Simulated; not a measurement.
C₃H₅F₃O

```yaml
atoms:
  - { symbol: O, position_ang: [-0.1740, -1.5800, 0.2973] }
  - { symbol: C, position_ang: [-0.2190, -0.3121, -0.2189] }
  - { symbol: F, position_ang: [-0.7873, -0.3446, -1.4832] }
  - { symbol: C, position_ang: [-1.1221, 0.5011, 0.6842] }
  - { symbol: F, position_ang: [-1.1264, 1.8161, 0.2812] }
  - { symbol: C, position_ang: [1.1658, 0.2949, -0.3686] }
  - { symbol: F, position_ang: [1.9877, -0.6444, -0.9622] }
  - { symbol: H, position_ang: [0.5401, -2.0557, -0.1445] }
  - { symbol: H, position_ang: [-0.7621, 0.4475, 1.7141] }
  - { symbol: H, position_ang: [-2.1363, 0.1012, 0.6205] }
  - { symbol: H, position_ang: [1.1308, 1.1830, -0.9989] }
  - { symbol: H, position_ang: [1.5799, 0.5380, 0.6130] }
```

Geometry: PBE0-D4/def2-TZVP.

Computed with RKS PBE0-D4/def2-TZVPP.

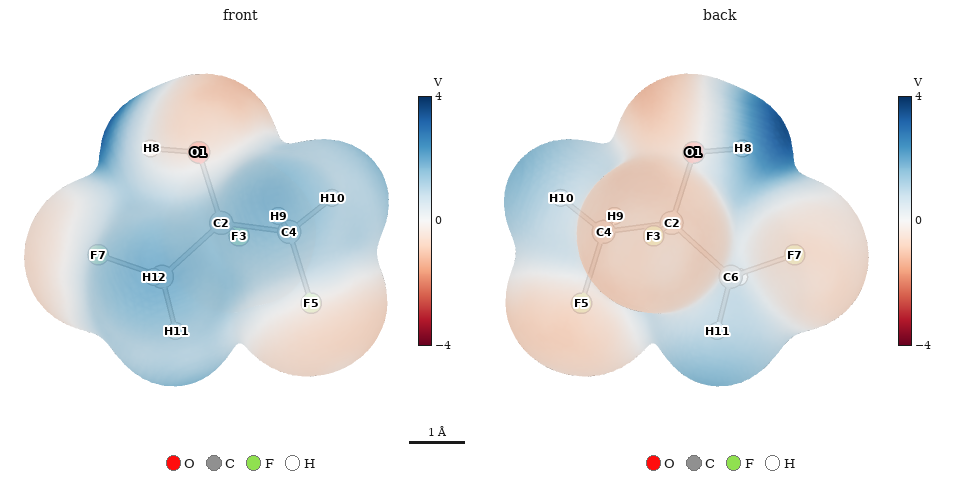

Figure 1. The molecular electrostatic potential painted on the density surface at 0.004 e/bohr³, seen from the front and from behind; the colour scale runs from red (negative) to blue (positive).

### Which sites attract a positive test charge, and which a negative one?

A positive charge is drawn to the negative regions and a negative charge to the positive ones. The most negative region (about −1.1 V, or −25 kcal/mol for a unit charge) lies over O1, the most positive (about +3.3 V, or +76 kcal/mol for a unit charge) over H8. O1 is a likely acceptor of a hydrogen bond.

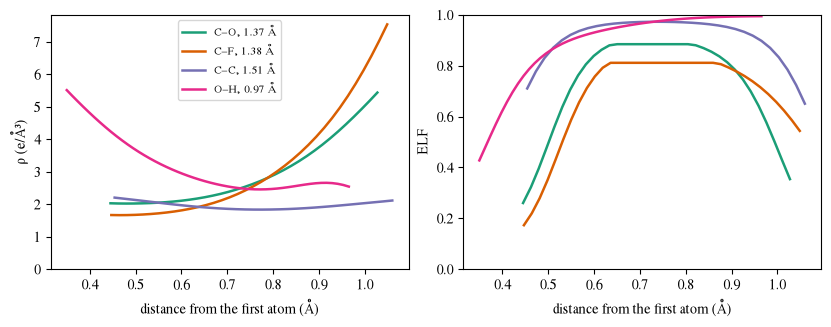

Figure 2. Total electron density and electron localisation function along straight lines between neighbouring atoms. The curves leave out the atomic cores.

### What can be read from the curves?

C–O (1.37 Å): ρ is about 2.3 e/Å³ halfway, with its minimum of 2 e/Å³ about 0.5 Å from C; the ELF peaks at about 0.90 between the atoms (a shared but strongly polarised pair).
C–F (1.38 Å): ρ at the midpoint is about 2.1 e/Å³, with its minimum of 1.7 e/Å³ about 0.5 Å from C; the ELF peaks at about 0.80 between the atoms (a polar covalent bond).
C–C (1.51 Å): the density is about 1.8 e/Å³ at the midpoint; the ELF peaks at about 1 between the atoms (localised, covalent bonding).
O–H (0.97 Å): ρ is about 3.8 e/Å³ halfway; the ELF climbs to about 1 towards the hydrogen, as it does in any bond to H (an ordinary covalent bond to hydrogen).

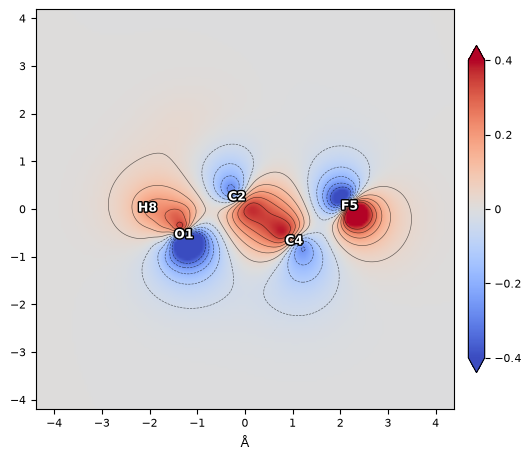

Figure 3. The HOMO−1 on the plane of atoms O1, C2 and C4 (values in Å⁻³ᐟ²; the overall sign is arbitrary).

### What is the character of this orbital?

It lies mainly on O1 (about 45 %), F3 (about 15 %), F5 (about 10 %), C2 (about 10 %) and C4 (about 10 %); largely a combination of lone pairs on O1, F3 and F5. Its energy is −9.78 eV.

A run of the PBE0-D4/def2-TZVPP single point behind this (12 atoms in its input) took 3.2 s of wall time on 4 threads of Arm Neoverse V2. Launch command: `dft run in.yaml --threads 4 --pin off --events-out ev --progress --plain --max-ram 11315MiB`. The host was shared, and the program was a development build.
